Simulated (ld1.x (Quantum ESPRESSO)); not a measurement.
**Pseudopotential generation for Cr**

- system: chromium (Cr, Z = 24), core [Ne], reference valence 3s2 3p6 3d5 4s1 4p0, valence charge 14.
- method: PAW potential, LDA (PZ), scalar-relativistic, made with ld1.x (Quantum ESPRESSO) 7.5

## The input
```
 &input
   title='Cr', zed=24., rel=1, dft='PZ', iswitch=3,
   config='[Ar] 3d5 4s1 4p0 4f-2',
   nld=4, rlderiv=3.10, eminld=-7.0, emaxld=5.0, deld=0.02
 /
 &inputp
   pseudotype=3, lpaw=.true., tm=.true., lloc=-1, rcloc=1.82,
   nlcc=.true., new_core_ps=.true., rcore=0.70,
   which_augfun='BESSEL', rmatch_augfun=1.50,
   file_pseudopw='Cr.UPF', file_wfcaegen='ae.wfc', file_wfcncgen='nc.wfc', file_beta='beta', file_chi='chi', file_wfcusgen='us.wfc'
 /
8
3S  1  0   2.00   0.00  1.56  2.00  0.0
4S  2  0   1.00   0.00  1.56  2.00  0.0
3P  2  1   6.00   0.00  2.08  2.46  0.0
4P  3  1   0.00   0.00  2.08  2.46  0.0
3D  3  2   5.00   0.00  1.94  2.66  0.0
3D  3  2   0.00   0.20  1.94  2.66  0.0
4F  4  3  -2.00   0.10  2.66  2.86  0.0
4F  4  3  -2.00   2.45  2.66  2.86  0.0
 &test
   configts(1)='3s2 3p6 3d5 4s1 4p0'
 /
```

## Input of the test run
```
 &input
   title='Cr', zed=24., rel=1, dft='PZ', iswitch=2,
   config='[Ar] 3d5 4s1 4p0 4f-2'
 /
 &test
   file_pseudo='Cr.UPF', nconf=10,
   configts(1)='3s2 3p6 3d5 4s1 4p0',
   configts(2)='3s2 3p6 3d5 4s0 4p0',
   configts(3)='3s2 3p6 3d4 4s0 4p0',
   configts(4)='3s2 3p6 3d3 4s0 4p0',
   configts(5)='3s2 3p6 3d5.5 4s0.5 4p0',
   configts(6)='3s2 3p6 3d4 4s1 4p1',
   configts(7)='3s2 3p6 3d4 4s2 4p0',
   configts(8)='3s2 3p5 3d5 4s1 4p0',
   configts(9)='3s2 3p6 3d5 4s1 4p0', lsdts(9)=1,
   configts(10)='3s2 3p6 3d5 4s0 4p0', lsdts(10)=1
 /
```

Hardware: 1 CPU thread, shared host.

Launched with:
```bash
ld1.x < Cr.in > Cr.out
```

## The program's output
```
     Program LD1 v.7.5
     --------------------------- All-electron run ----------------------------

     Cr
     scalar relativistic calculation

     atomic number is 24.00
     dft =PZ   lsd =0 sic =0 latt =0  beta=0.20 tr2=1.0E-14
     Exchange-correlation= PZ
                           (   1   1   0   0   0   0   0)
     mesh =1183 r(mesh) =  99.18097 a.u. xmin = -7.00 dx = 0.01250
     1 Ry =  13.60569312 eV, c = 137.03599908

     n l     nl                  e(Ry)          e(Ha)          e(eV)
     1 0     1S 1( 2.00)      -431.1969      -215.5985     -5866.7332
     2 0     2S 1( 2.00)       -48.9119       -24.4560      -665.4807
     2 1     2P 1( 6.00)       -41.1822       -20.5911      -560.3124
     3 0     3S 1( 2.00)        -5.4065        -2.7033       -73.5597
     3 1     3P 1( 6.00)        -3.3330        -1.6665       -45.3484
     3 2     3D 1( 5.00)        -0.2301        -0.1151        -3.1307
     4 0     4S 1( 1.00)        -0.3086        -0.1543        -4.1985
     4 1     4P 1( 0.00)        -0.0795        -0.0398        -1.0823

     final scf error:  9.3E-15 reached in  26 iterations

     Etot =   -2096.955018 Ry,   -1048.477509 Ha,  -28530.526465 eV

     Ekin =    2117.105791 Ry,    1058.552896 Ha,   28804.691704 eV
     Encl =   -5008.495059 Ry,   -2504.247529 Ha,  -68144.046779 eV
     Eh   =     887.467099 Ry,     443.733550 Ha,   12074.605009 eV
     Exc  =     -93.032849 Ry,     -46.516425 Ha,   -1265.776399 eV

     normalization and overlap integrals

     s(1S/1S) =  1.000000  <r> =   0.0637  <r2> =    0.0055  r(max) =   0.0417
     s(2S/2S) =  1.000000  <r> =   0.2939  <r2> =    0.1021  r(max) =   0.2428
     s(2P/2P) =  1.000000  <r> =   0.2602  <r2> =    0.0834  r(max) =   0.1988
     s(3S/3S) =  1.000000  <r> =   0.9036  <r2> =    0.9446  r(max) =   0.7764
     s(3P/3P) =  1.000000  <r> =   0.9672  <r2> =    1.1077  r(max) =   0.7961
     s(3D/3D) =  1.000000  <r> =   1.5117  <r2> =    3.2908  r(max) =   0.8369
     s(4S/4S) =  1.000000  <r> =   3.3938  <r2> =   13.4272  r(max) =   2.7441
     s(4P/4P) =  1.000000  <r> =   5.0376  <r2> =   30.4238  r(max) =   3.8457

     ------------------------ End of All-electron run ------------------------

     --------------------- Generating PAW atomic setup --------------------

      Generating local potential from pseudized AE potential:
      Matching radius rcloc =   1.8200

      Local pseudo, rcloc= 1.817 Estimated cut-off energy=     7.48 Ry

      Computing core charge for nlcc:

       r > 0.70 : true rho core
      Core charge pseudized with two Bessel functions
      Integrated core pseudo-charge :   1.82
      Wfc-us  3S rcutus= 2.008  Estimated cut-off energy=    14.31 Ry
      Wfc-us  4S rcutus= 2.008  Estimated cut-off energy=    29.47 Ry
      Wfc-us  3P rcutus= 2.452  Estimated cut-off energy=    14.92 Ry
      Wfc-us  4P rcutus= 2.452  Estimated cut-off energy=    11.61 Ry
      Wfc-us  3D rcutus= 2.643  Estimated cut-off energy=    16.72 Ry
      Wfc-us  3D rcutus= 2.643  Estimated cut-off energy=    29.48 Ry
      Wfc-us  4F rcutus= 2.849  Estimated cut-off energy=    17.04 Ry
      Wfc-us  4F rcutus= 2.849  Estimated cut-off energy=    19.77 Ry

     Required augmentation: BESSEL   radius:    1.500000
     Suggested rho cutoff for augmentation:  68.17 Ry

     Estimated PAW energy = -243.353043 Ryd

     The PAW screened D coefficients
    -3.18469     1.19786     0.00000     0.00000     0.00000     0.00000
     0.00000     0.00000
     1.19786     0.59290     0.00000     0.00000     0.00000     0.00000
     0.00000     0.00000
     0.00000     0.00000    -3.18647    -0.18105     0.00000     0.00000
     0.00000     0.00000
     0.00000     0.00000    -0.18105     0.06485     0.00000     0.00000
     0.00000     0.00000
     0.00000     0.00000     0.00000     0.00000    -0.48208    -0.29771
     0.00000     0.00000
     0.00000     0.00000     0.00000     0.00000    -0.29771    -0.62068
     0.00000     0.00000
     0.00000     0.00000     0.00000     0.00000     0.00000     0.00000
    -0.00213    -0.00725
     0.00000     0.00000     0.00000     0.00000     0.00000     0.00000
    -0.00725     0.01620

     The PAW descreened D coefficients (US)
     1.39089    -0.35602     0.00000     0.00000     0.00000     0.00000
     0.00000     0.00000
    -0.35602    -1.10320     0.00000     0.00000     0.00000     0.00000
     0.00000     0.00000
     0.00000     0.00000     4.64878     0.77871     0.00000     0.00000
     0.00000     0.00000
     0.00000     0.00000     0.77871     0.02826     0.00000     0.00000
     0.00000     0.00000
     0.00000     0.00000     0.00000     0.00000     5.66409     1.79468
     0.00000     0.00000
     0.00000     0.00000     0.00000     0.00000     1.79468    -0.74275
     0.00000     0.00000
     0.00000     0.00000     0.00000     0.00000     0.00000     0.00000
    -0.04298     0.01173
     0.00000     0.00000     0.00000     0.00000     0.00000     0.00000
     0.01173     0.19426

     ------------------- End of pseudopotential generation -------------------

     --------------------------- All-electron run ----------------------------

     Cr
     scalar relativistic calculation

     atomic number is 24.00
     dft = SLA  PZ   NOGX NOGC   lsd =0 sic =0 latt =0  beta=0.20 tr2=1.0E-14
     Exchange-correlation=  SLA  PZ   NOGX NOGC
                           (   1   1   0   0   0   0   0)
     mesh =1183 r(mesh) =  99.18097 a.u. xmin = -7.00 dx = 0.01250
     1 Ry =  13.60569312 eV, c = 137.03599908

     n l     nl                  e(Ry)          e(Ha)          e(eV)
     1 0     1S 1( 2.00)      -431.1969      -215.5985     -5866.7332
     2 0     2S 1( 2.00)       -48.9119       -24.4560      -665.4807
     2 1     2P 1( 6.00)       -41.1822       -20.5911      -560.3124
     3 0     3S 1( 2.00)        -5.4065        -2.7033       -73.5597
     3 1     3P 1( 6.00)        -3.3330        -1.6665       -45.3484
     3 2     3D 1( 5.00)        -0.2301        -0.1151        -3.1307
     4 0     4S 1( 1.00)        -0.3086        -0.1543        -4.1985
     4 1     4P 1( 0.00)        -0.0795        -0.0398        -1.0823

     final scf error:  9.3E-15 reached in  26 iterations

     Etot =   -2096.955018 Ry,   -1048.477509 Ha,  -28530.526465 eV

     Ekin =    2117.105791 Ry,    1058.552896 Ha,   28804.691704 eV
     Encl =   -5008.495059 Ry,   -2504.247529 Ha,  -68144.046779 eV
     Eh   =     887.467099 Ry,     443.733550 Ha,   12074.605009 eV
     Exc  =     -93.032849 Ry,     -46.516425 Ha,   -1265.776399 eV

     normalization and overlap integrals

     s(1S/1S) =  1.000000  <r> =   0.0637  <r2> =    0.0055  r(max) =   0.0417
     s(2S/2S) =  1.000000  <r> =   0.2939  <r2> =    0.1021  r(max) =   0.2428
     s(2P/2P) =  1.000000  <r> =   0.2602  <r2> =    0.0834  r(max) =   0.1988
     s(3S/3S) =  1.000000  <r> =   0.9036  <r2> =    0.9446  r(max) =   0.7764
     s(3P/3P) =  1.000000  <r> =   0.9672  <r2> =    1.1077  r(max) =   0.7961
     s(3D/3D) =  1.000000  <r> =   1.5117  <r2> =    3.2908  r(max) =   0.8369
     s(4S/4S) =  1.000000  <r> =   3.3938  <r2> =   13.4272  r(max) =   2.7441
     s(4P/4P) =  1.000000  <r> =   5.0376  <r2> =   30.4238  r(max) =   3.8457

     ------------------------ End of All-electron run ------------------------

     Computing logarithmic derivative in   3.09014

       Warning: n=3, l=1 expected 1 nodes, found 0
       Setting wfc to zero for this iteration
       (This warning will only be printed once per wavefunction)

       Zero norm: self consistency problem; state:  5 (l=  1, j=0.0)
     Computing logarithmic derivative in   3.09014
     Computing the partial wave expansion
     R is outside the sphere for l=    0 j= 0.00
     R is outside the sphere for l=    0 j= 0.00
     R is outside the sphere for l=    1 j= 0.00
     R is outside the sphere for l=    1 j= 0.00
     R is outside the sphere for l=    2 j= 0.00
     R is outside the sphere for l=    2 j= 0.00
     R is outside the sphere for l=    3 j= 0.00
     R is outside the sphere for l=    3 j= 0.00

     ---------------------- Testing the pseudopotential ----------------------

     Cr
     scalar relativistic calculation

     atomic number is 24.00   valence charge is 14.00
     dft = SLA  PZ   NOGX NOGC   lsd =0 sic =0 latt =0  beta=0.20 tr2=1.0E-14
     mesh =1183 r(mesh) =  99.18097 xmin = -7.00 dx = 0.01250

     n l     nl             e AE (Ry)        e PS (Ry)    De AE-PS (Ry)
     1 0     3S   1( 2.00)       -5.40654       -5.40654       -0.00000
     2 1     3P   1( 6.00)       -3.33304       -3.33304       -0.00000
     3 2     3D   1( 5.00)       -0.23010       -0.23011        0.00000
     2 0     4S   1( 1.00)       -0.30859       -0.30859        0.00001
     3 1     4P   1( 0.00)       -0.07955       -0.07955        0.00000

     eps = 4.3E-15  iter = 14

     Etot =   -2096.955018 Ry,   -1048.477509 Ha,  -28530.526465 eV
     Etotps =  -243.353039 Ry,    -121.676519 Ha,   -3310.986768 eV

     Ekin =     200.541559 Ry,     100.270780 Ha,    2728.506914 eV
     Encl =    -498.138050 Ry,    -249.069025 Ha,   -6777.513437 eV
     Ehrt =     147.276320 Ry,      73.638160 Ha,    2003.796409 eV
     Ecxc =     -93.032868 Ry,     -46.516434 Ha,   -1265.776653 eV
     (Ecc =      -3.890789 Ry,      -1.945394 Ha,     -52.936877 eV)

     ---------------------- End of pseudopotential test ----------------------
```

## Output of the test run (extracts)
```
     ---------------------- Testing the pseudopotential ----------------------

     Cr
     scalar relativistic calculation

     atomic number is 24.00   valence charge is 14.00
     dft =SLA  PZ   NOGX NOGC   lsd =0 sic =0 latt =0  beta=0.20 tr2=1.0E-14
     mesh =1183 r(mesh) =  99.18097 xmin = -7.00 dx = 0.01250

     n l     nl             e AE (Ry)        e PS (Ry)    De AE-PS (Ry)
     1 0     3S   1( 2.00)       -5.40654       -5.40654       -0.00000
     2 1     3P   1( 6.00)       -3.33304       -3.33304       -0.00000
     3 2     3D   1( 5.00)       -0.23010       -0.23011        0.00000
     2 0     4S   1( 1.00)       -0.30859       -0.30859        0.00001
     3 1     4P   1( 0.00)       -0.07955       -0.07955        0.00000

     eps = 4.3E-15  iter = 14

     Etot =   -2096.955018 Ry,   -1048.477509 Ha,  -28530.526465 eV
     Etotps =  -243.353039 Ry,    -121.676519 Ha,   -3310.986768 eV

     Ekin =     200.541559 Ry,     100.270780 Ha,    2728.506914 eV
     Encl =    -498.138050 Ry,    -249.069025 Ha,   -6777.513437 eV
     Ehrt =     147.276320 Ry,      73.638160 Ha,    2003.796408 eV
     Ecxc =     -93.032868 Ry,     -46.516434 Ha,   -1265.776653 eV
     (Ecc =      -3.890789 Ry,      -1.945394 Ha,     -52.936877 eV)

     ---------------------- End of pseudopotential test ----------------------

     ---------------------- Testing the pseudopotential ----------------------

     Cr
     scalar relativistic calculation

     atomic number is 24.00   valence charge is 14.00
     dft =SLA  PZ   NOGX NOGC   lsd =0 sic =0 latt =0  beta=0.20 tr2=1.0E-14
     mesh =1183 r(mesh) =  99.18097 xmin = -7.00 dx = 0.01250

     n l     nl             e AE (Ry)        e PS (Ry)    De AE-PS (Ry)
     1 0     3S   1( 2.00)       -5.92655       -5.92566       -0.00089
     2 1     3P   1( 6.00)       -3.85563       -3.85595        0.00033
     3 2     3D   1( 5.00)       -0.74693       -0.74830        0.00137
     2 0     4S   1( 0.00)       -0.74880       -0.77305        0.02426  !
     3 1     4P   1( 0.00)       -0.44851       -0.44851        0.00000

     eps = 6.5E-15  iter = 17

     Etot =   -2096.430209 Ry,   -1048.215105 Ha,  -28523.386080 eV
     Etotps =  -242.827140 Ry,    -121.413570 Ha,   -3303.831551 eV
     dEtot_ae =       0.524809 Ry
     dEtot_ps =       0.525899 Ry,   Delta E=      -0.001090 Ry

     Ekin =     200.574284 Ry,     100.287142 Ha,    2728.952153 eV
     Encl =    -490.835439 Ry,    -245.417720 Ha,   -6678.156360 eV
     Ehrt =     140.215151 Ry,      70.107575 Ha,    1907.724310 eV
     Ecxc =     -92.781135 Ry,     -46.390568 Ha,   -1262.351654 eV
     (Ecc =      -3.890789 Ry,      -1.945394 Ha,     -52.936877 eV)

     ---------------------- End of pseudopotential test ----------------------

     ---------------------- Testing the pseudopotential ----------------------

     Cr
     scalar relativistic calculation

     atomic number is 24.00   valence charge is 14.00
     dft =SLA  PZ   NOGX NOGC   lsd =0 sic =0 latt =0  beta=0.20 tr2=1.0E-14
     mesh =1183 r(mesh) =  99.18097 xmin = -7.00 dx = 0.01250

     n l     nl             e AE (Ry)        e PS (Ry)    De AE-PS (Ry)
     1 0     3S   1( 2.00)       -6.96656       -6.96656        0.00000
     2 1     3P   1( 6.00)       -4.88315       -3.02344       -1.85971  !
     3 2     3D   1( 4.00)       -1.70088       -1.70088        0.00000
     2 0     4S   1( 0.00)       -1.37919       -1.37919        0.00000
     3 1     4P   1( 0.00)       -0.98866       -0.98866        0.00000

     eps = 1.3E-20  iter =  7

     Etot =   -2095.229013 Ry,   -1047.614506 Ha,  -28507.042973 eV
     Etotps =  -107.964364 Ry,     -53.982182 Ha,   -1468.930004 eV
     dEtot_ae =       1.726005 Ry
     dEtot_ps =     135.388675 Ry,   Delta E=    -133.662670 Ry

     Ekin =     -38.877269 Ry,     -19.438634 Ha,    -528.952188 eV
     Encl =       0.000000 Ry,       0.000000 Ha,       0.000000 eV
     Ehrt =       0.000000 Ry,       0.000000 Ha,       0.000000 eV
     Ecxc =     -69.087095 Ry,     -34.543548 Ha,    -939.977816 eV
     (Ecc =      -3.890789 Ry,      -1.945394 Ha,     -52.936877 eV)

     ---------------------- End of pseudopotential test ----------------------
```

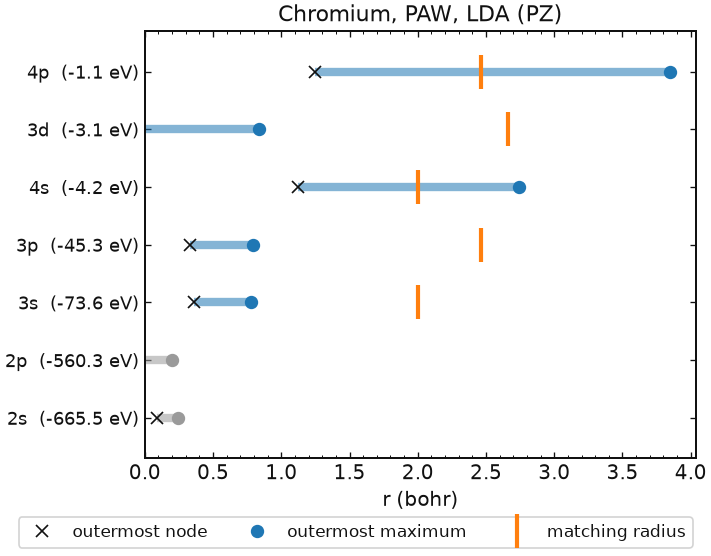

**Figure 1.** Outer shells of the all-electron reference atom: each bar runs from the outermost node (or the nucleus) to the outermost maximum of u(r); the tick is the radius chosen for the pseudo-wave. Shells without a tick have no pseudo-wave of their own. Levels, nodes and maxima are from ld1.x, scalar-relativistic.

- Radii against the shells: 3s: 2.00 bohr, outside the maximum; 3p: 2.46 bohr, outside the maximum; 4s: 2.00 bohr, between node and maximum; 3d: 2.66 bohr, outside the maximum; 4p: 2.46 bohr, between node and maximum. The s channel couldn't be tested for ghost states or cutoffs, since the overlap operator isn't positive definite there.

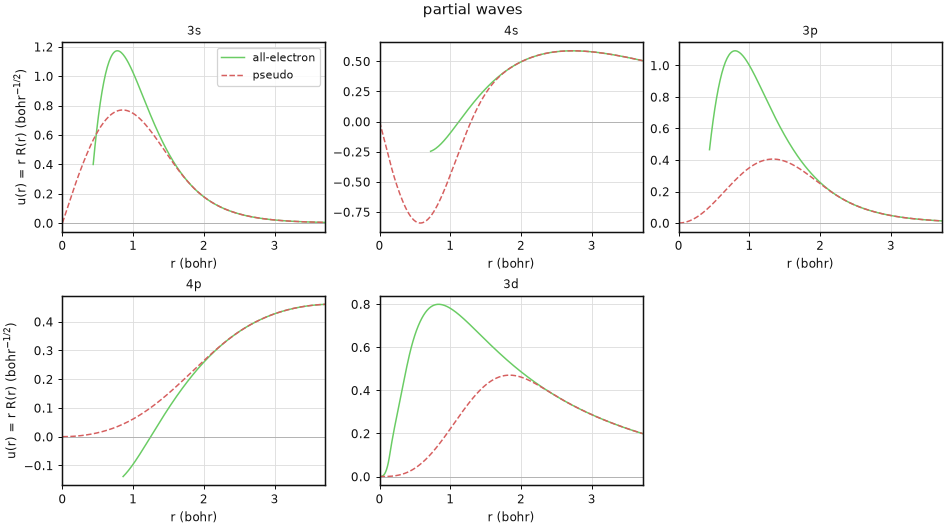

**Figure 2.** Pseudo-waves (dashed) against the all-electron radial functions (solid). The innermost oscillations of some all-electron curves aren't drawn. Reference configuration 3s2 3p6 3d5 4s1 4p0.

- Matching radii: 3s at 2.00 bohr; 4s at 2.00 bohr; 3p at 2.46 bohr; 4p at 2.46 bohr; 3d at 2.66 bohr. The curves merge smoothly, so the plot gives these only roughly.
- Nodes of the pseudo-waves: 3s has no node; 4s has a node at about 1.3 bohr; 3p has no node; 4p has no node; 3d has no node. A node in 4s is allowed, since a lower shell of the same l is also in the valence. 4p has no node although a lower shell of the same l is in the valence; a PAW or ultrasoft set allows that, since orthogonality runs through the overlap operator, but ld1.x picks states by counting nodes and can then end on another state. The potential isn't sound: its overlap operator has a negative eigenvalue, -8.8e+02.

## Results in brief

- outcome: generated, but the overlap operator is not positive, so unusable; ld1.x warns of wrong node counts
- configuration tests: test run stopped at test 3 of 9 (negative rho), 1 before it not solved
- lowest eigenvalue of the overlap operator S in a Bessel basis (separate test): -8.8e+02 (s channel); it is negative, so in a basis up to 400 Ry S is not positive definite
- largest excitation error among the tests solved: -15 meV (all-electron minus pseudo) for 3s2 3p6 3d5 4s0 4p0
- range over which the phases arctan(r u′/u) at the test radius agree within 0.05 rad (a looser test near the poles than one of phase shifts): p: up to about 2.4 Ry; d: up to about 1.3 Ry; f: up to about 4.8 Ry; s: not judged
- wall time: 4.7 s

## Notes

The s channel couldn't be tested for ghost states or cutoffs, since the overlap operator isn't positive definite there. ld1.x warns that it found 0 nodes in place of 1 for 4p. It picks states by counting nodes, so it can end on another state than the one meant. The reference test prints no difference at all for 4p, which can mean that ld1.x kept the all-electron value without solving for the state; the Bessel test puts 4p at −0.0795 Ry against −0.0795 Ry.
